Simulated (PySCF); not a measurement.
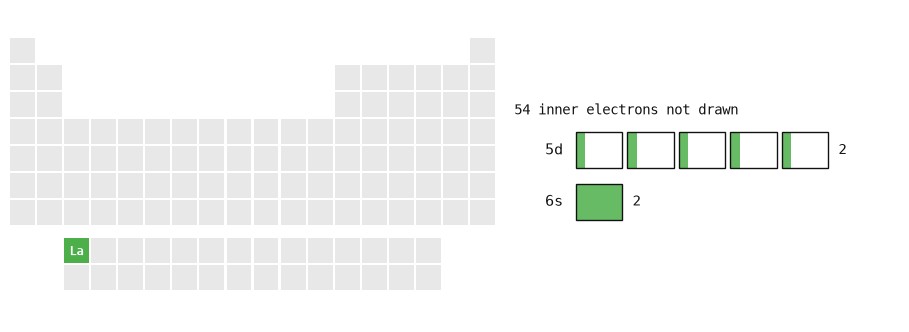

Fig. 1: Left, the place of lanthanum in the periodic table; right, the outer shells of the nominal configuration: a box for each of the 2l + 1 orbitals, shaded by the share of the shell that is filled, with the electron count at the right.

Atomic calculation for La⁻

La⁻, configuration 1s2 2s2 2p6 3s2 3p6 3d10 4s2 4p6 4d10 5s2 5p6 5d2 6s2, multiplicity 3. Computed at this level: unrestricted PBEsol, def2-TZVPPD with ECP46, scalar-relativistic core potential (PySCF).

**Input**
```python
from pyscf import gto, scf, dft, mp, cc
mol = gto.M(atom="La 0 0 0", charge=-1, spin=2, symmetry="D2h",
            basis="def2-TZVPPD",
            ecp="def2-TZVPPD")
mf = dft.UKS(mol, xc="PBEsol")
mf.irrep_nelec = {'Ag': (3, 2), 'B1g': (1, 0), 'B1u': (1, 1), 'B2u': (1, 1), 'B3u': (1, 1)}
mf.kernel()
```

The script is an equivalent of what the driver set up; the driver started from orbitals of its own, so the log can be shorter than this script's would be, and it computed the properties (radii, ⟨L²⟩, response) afterwards. It held the occupations shell by shell, which the script's counts by irreducible representation don't always enforce.

Hardware: 1 CPU thread, shared host.

**Log (extracts)**
```
damping factor = 0
level_shift factor = 0
DIIS = <class 'pyscf.scf.diis.CDIIS'>
diis_start_cycle = 1
diis_space = 10
diis_damp = 0
SCF conv_tol = 1e-09
SCF conv_tol_grad = None
number electrons alpha = 7  beta = 5
XC functionals = PBEsol
    J. P. Perdew, A. Ruzsinszky, G. I. Csonka, O. A. Vydrov, G. E. Scuseria, L. A. Constantin, X. Zhou, and K. Burke.,  Phys. Rev. Lett. 100, 136406 (2008)
    J. P. Perdew, A. Ruzsinszky, G. I. Csonka, O. A. Vydrov, G. E. Scuseria, L. A. Constantin, X. Zhou, and K. Burke.,  Phys. Rev. Lett. 100, 136406 (2008)
cycle= 1 E= -31.4373139946146  delta_E= -0.0071  |g|= 0.0152  |ddm|= 1.06
cycle= 2 E= -31.4374005186294  delta_E= -8.65e-05  |g|= 0.0176  |ddm|= 0.171
cycle= 3 E= -31.4377705507272  delta_E= -0.00037  |g|= 0.000926  |ddm|= 0.114
cycle= 4 E= -31.4377756791341  delta_E= -5.13e-06  |g|= 7.96e-05  |ddm|= 0.0364
cycle= 5 E= -31.4377757113581  delta_E= -3.22e-08  |g|= 1.37e-05  |ddm|= 0.00274
cycle= 6 E= -31.4377757116663  delta_E= -3.08e-10  |g|= 8.5e-07  |ddm|= 0.000123
converged SCF energy = -31.4377757116663  <S^2> = 2.0098875  2S+1 = 3.0065845
```

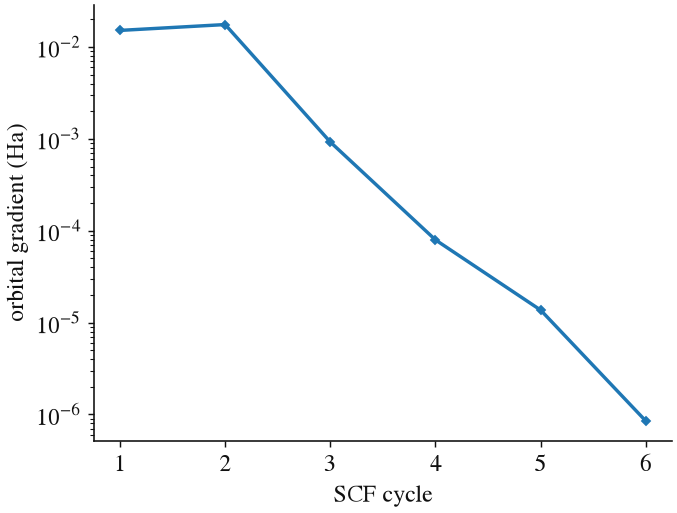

Fig. 2: Convergence: orbital gradient against the SCF cycle. The residual falls almost steadily, with no more than small rises or pauses. It goes from 0.015 to 8.5×10⁻⁷ in 6 steps.

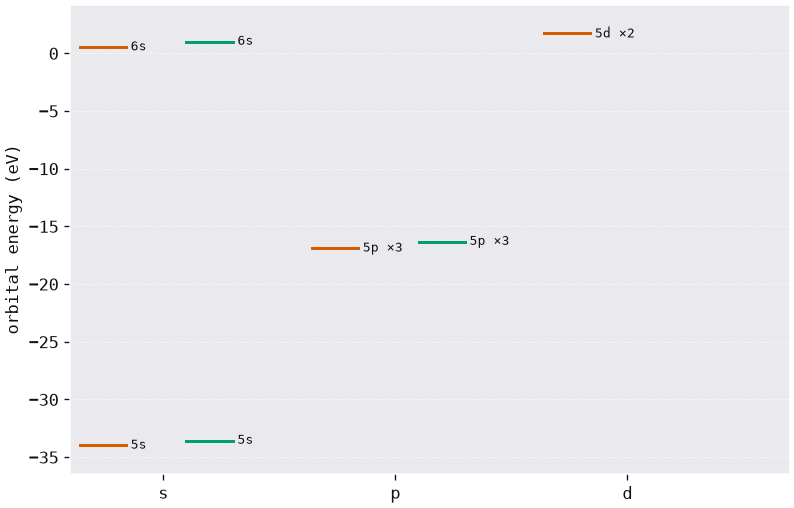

Fig. 3: Orbital energies of the mean field, from the top down to −34.0 eV, by angular momentum, α spin at the left of each column and β at the right; ×n counts the orbitals under one label. The highest filled orbital is 5d α at 1.72 eV, the lowest empty one d α at 2.11 eV. A filled level above zero isn't a property of the atom (see the remarks).

**Summary**

- outcome: converged; a filled orbital lies above zero
- total energy (valence electrons, under a core potential): −31.437776 hartree
- ⟨S²⟩: 2.010
- ⟨L²⟩: 12.02
- SCF iterations: 6
- CPU time: 0.77 s (integrals apart)

**Remarks**

The highest filled orbital (5d, 1.72 eV) lies above zero. That is common for anions, where the functional's self-interaction leaves the outer electrons unbound; only the finite basis holds them, so such levels depend on it.
